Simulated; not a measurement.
CH2F2GeO

Input file:

```
crystal:
  periodic: [false, false, false]
  atoms:
    - {symbol: C, position_ang: [-1.050107, -0.477041, -1.360831]}
    - {symbol: F, position_ang: [-1.787150, -0.439555, -0.029782]}
    - {symbol: F, position_ang: [1.087662, -0.727671, 0.134993]}
    - {symbol: Ge, position_ang: [0.075203, 0.721231, -0.194912]}
    - {symbol: O, position_ang: [-0.618690, -1.707810, -1.607686]}
    - {symbol: H, position_ang: [-1.807295, -0.160286, -2.089027]}
    - {symbol: H, position_ang: [0.188231, -1.835549, -1.071477]}
basis:
  gaussian: {orbitals: def2-TZVPD}
hamiltonian: {xc: {name: PBE0}}
output: {forces: true, orbitals: {seedname: orbitals}}
```

Command:

```sh
dft run input.yaml --threads 1 --pin off --max-ram 2610MiB --events-out events.jsonl --progress --plain --runs-dir runs
```

Geometry: PBE0-D3(BJ)/def2-SVP.

Computed with an electronic-structure code, isolated molecule in a Gaussian basis; Kohn-Sham density functional theory, functional PBE0.

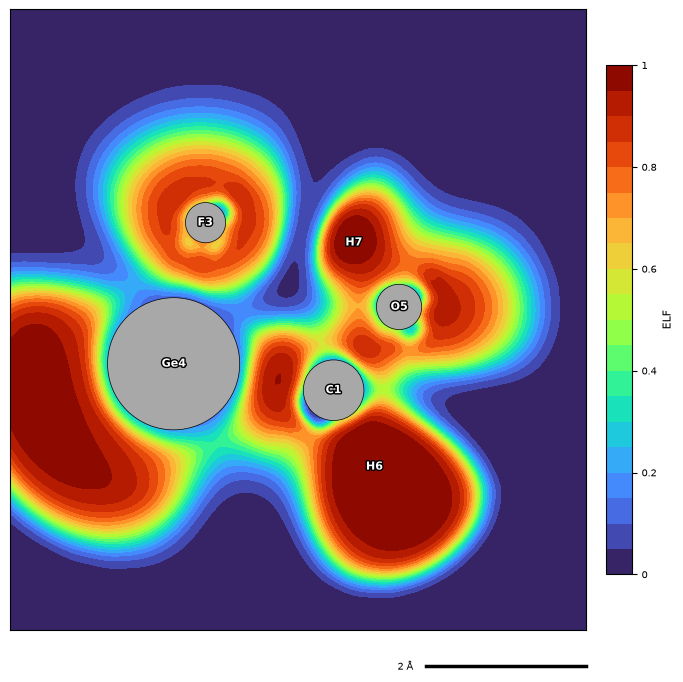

Figure 1. Electron localisation function on the plane of atoms C1, Ge4 and F3. Grey discs cover the atomic cores.

**Read the bonding off the picture.**

- The section cuts through C, F, Ge, O and H sites.
- C–O (1.33 Å): the ELF peaks at about 0.90 between the atoms; a polar covalent bond.
- Ge–F (1.80 Å): the ELF peaks at about 0.85 in the valence shell of F, 0.5 Å from its nucleus, and is about 0.20 at the midpoint.
- C–Ge (2.02 Å): the ELF peaks at about 0.95 in the valence shell of C, 0.7 Å from its nucleus, and is about 0.70 at the midpoint.
- O–H (0.98 Å): the ELF climbs to about 1 towards the hydrogen, as it does in any bond to H (an ordinary covalent bond to hydrogen).
- C–H (1.10 Å): the ELF climbs to about 1 towards the hydrogen; an ordinary covalent bond to hydrogen.
- The ELF also peaks beside O5 and F3, away from the bonds: lone-pair regions.

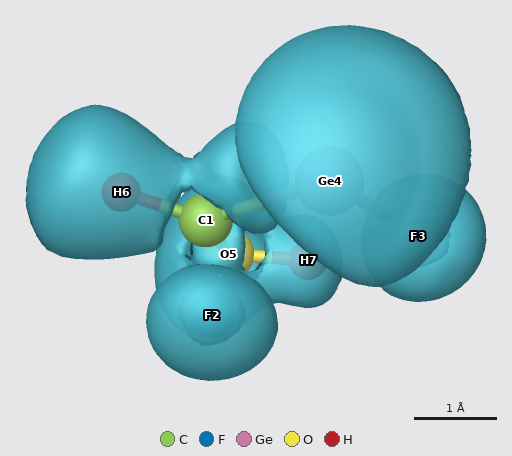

Figure 2. Isosurface of the ELF at 0.75 (cyan), seen from one side. Core shells and regions of very low density are left out.

**Where are the electrons localised?**

The ELF exceeds this value in one region around a hydrogen nucleus, one lobe on Ge, pointing away from the bonds (lone pairs), two regions wrapped around F (the valence shell of each) and one joined region spread over several atoms (H, O), in which their bonds and any lone pairs are merged.

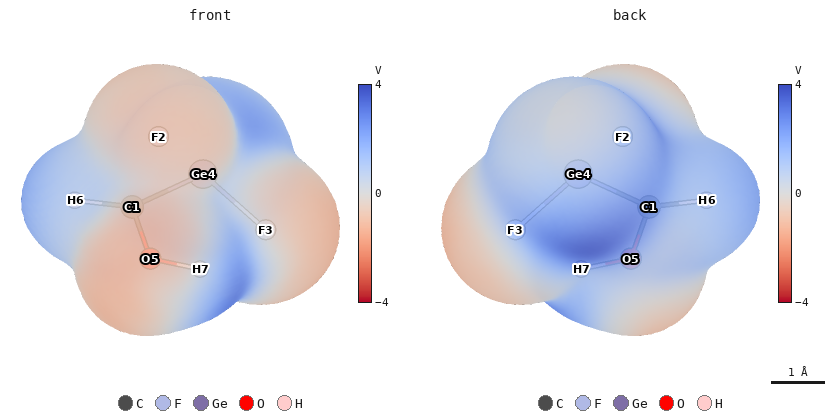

Figure 3. The electrostatic potential painted on the density surface at 0.004 e/bohr³, seen from the front and from behind; red is negative and blue positive.

**Where is the surface potential most negative and most positive?**

The most negative region (about −1.2 V, or −28 kcal/mol for a unit charge) lies over O5, the most positive (about +3.3 V, or +76 kcal/mol for a unit charge) over Ge4. O5 is a likely acceptor of a hydrogen bond.

**What dipole moment does the calculation give?**

Its dipole moment is 2.26 D.

The run behind this (7 atoms in its input) took 16 s of wall time on one thread of Arm Neoverse V1. The host was shared, so the time is rough. The program was a development build.
